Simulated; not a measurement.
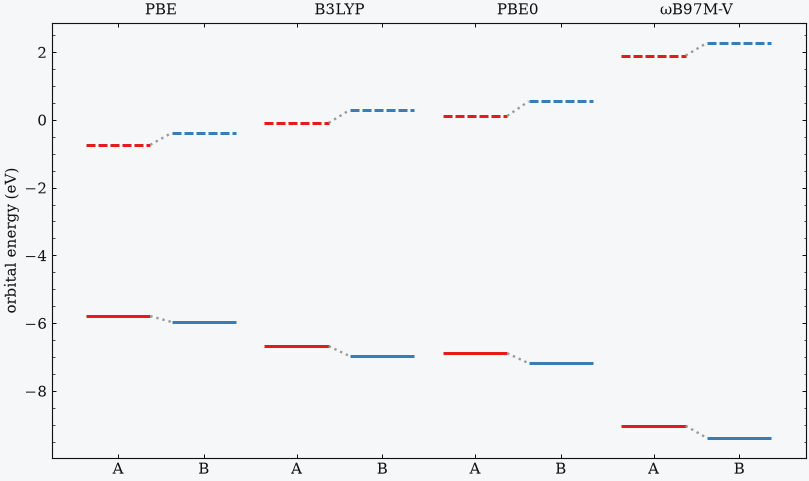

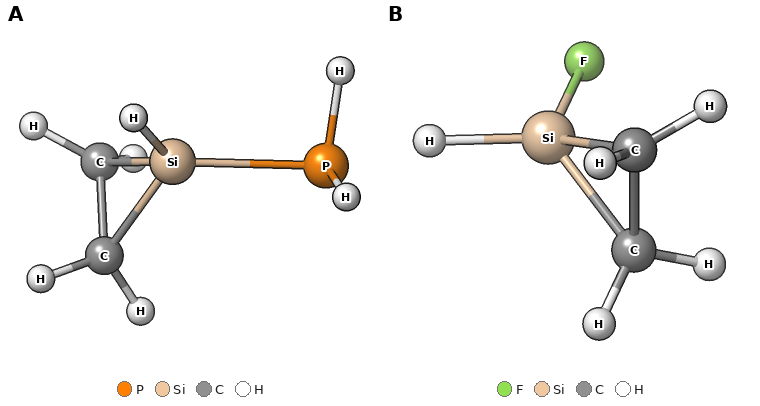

One change: A, C₂H₇PSi (SMILES P[SiH]1CC1), becomes B, C₂H₅FSi (SMILES F[SiH]1CC1). PH₂ on Si is replaced by F. HOMO (solid) and LUMO (dashed) computed in def2-TZVPP at PBE0-D4/def2-TZVP geometries, both minima by their frequencies, gas phase. Empty levels above zero depend strongly on the basis.

> What does the change do to HOMO and LUMO?

PBE: the HOMO falls by 0.17 eV, the LUMO rises by 0.35 eV, and the separation goes from 5.05 to 5.58 eV. B3LYP: the HOMO falls by 0.30 eV, the LUMO rises by 0.39 eV, and the separation goes from 6.59 to 7.28 eV. PBE0: the HOMO falls by 0.29 eV, the LUMO rises by 0.43 eV, and the separation goes from 7.00 to 7.73 eV. ωB97M-V: the HOMO falls by 0.36 eV, the LUMO rises by 0.38 eV, and the separation goes from 10.93 to 11.67 eV.

> Do the functionals agree on the effect?

They agree on the direction for both levels; the HOMO shift lies between −0.36 and −0.17 eV and the LUMO shift between 0.35 and 0.43 eV, while the separations themselves differ by up to 6.1 eV between functionals.
